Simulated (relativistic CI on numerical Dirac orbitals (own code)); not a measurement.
## Os⁷⁺: relativistic CI calculation

Os⁷⁺. Computed at this level: Dirac-Coulomb-Breit CI, KLI orbitals optimised for each configuration, model QED (radiative potential, 1s self-energy scaled to tabulated hydrogen-like ionisation energies), valence Slater integrals scaled by 0.8, multiplet model of core-to-valence dipole absorption (relativistic CI on numerical Dirac orbitals, in-house).

## Input file
```
atom Os  Z=76  charge=7  electrons=69
nucleus A=192  rms_radius_fm=5.4126
hamiltonian dirac-coulomb  breit=on  qed=on  c_scale=1
orbitals kli  potential=per-configuration
slater_scale 0.8
correlation none
mixing on
configurations
  [Xe] 4f14 5d
  [He] 2s2 2p5 3s2 3p6 3d10 4s2 4p6 4d10 4f14 5s2 5p6 5d2
end
absorption L2,3 T=300 lorentz=5 gauss=1
crystal_field free
```

Hardware: 1 CPU thread, shared host.

The program writes its results to a structured record and prints no log; tables and figures of this report are taken from that record.

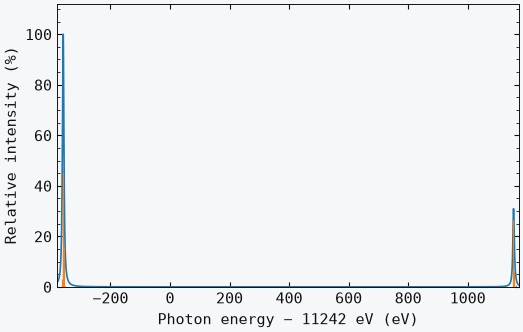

*L₂,₃ X-ray absorption of Os VIII (Os⁷⁺), [Xe] 4f¹⁴ 5d, in no crystal field (free ion). Sticks are the strongest transitions, on a scale of their own. Multiplet model: relativistic Dirac–Coulomb–Breit theory, one configuration a step, Slater integrals scaled by 0.8, 300 K, Voigt broadening (Lorentzian 5 eV, Gaussian 1 eV full widths), computed with a radial Dirac CI code.*

The main maxima lie at 10883.3 eV (100) and 12396.0 eV (31), heights in % of the largest; the centroid is at 11242.0 eV. The lower edge holds 0.76 of the intensity (branching ratio, edges parted at 11642 eV), and the core spin-orbit splitting of the orbitals is 1550 eV. The ground state has S = 0.50.

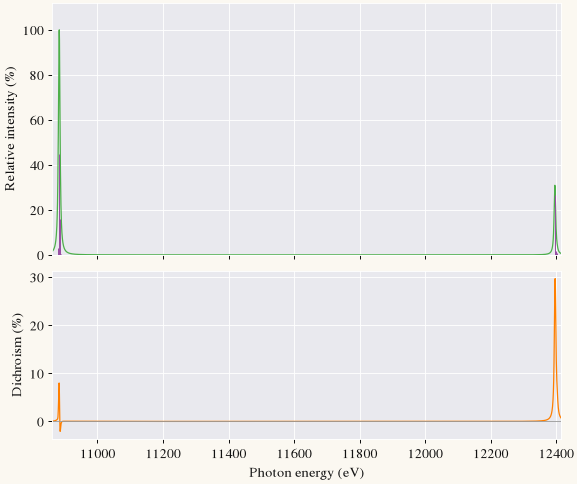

*L₂,₃ X-ray absorption of Os⁷⁺ (osmium, Z = 76), [Xe] 4f¹⁴ 5d, in no crystal field (free ion). Dichroism is for the ground state at zero temperature, magnetised by an exchange field of 10 meV on Sz.*

The ground state has S = 0.50. The circular dichroism (Δm = −1 less Δm = +1) is largest at 12397.0 eV, 30 % of the isotropic maximum; its integrals over the lower and upper edge are 0.007 and 0.079 of the sum over the three polarisations. The magnetised ground state has ⟨Lz⟩ = 1.80 and ⟨Sz⟩ = −0.30.

## Key numbers

| quantity | value |
| --- | --- |
| outcome | converged |

## Remarks

Caveats: free-ion energies, so absolute edge positions are off by a few eV from solids.
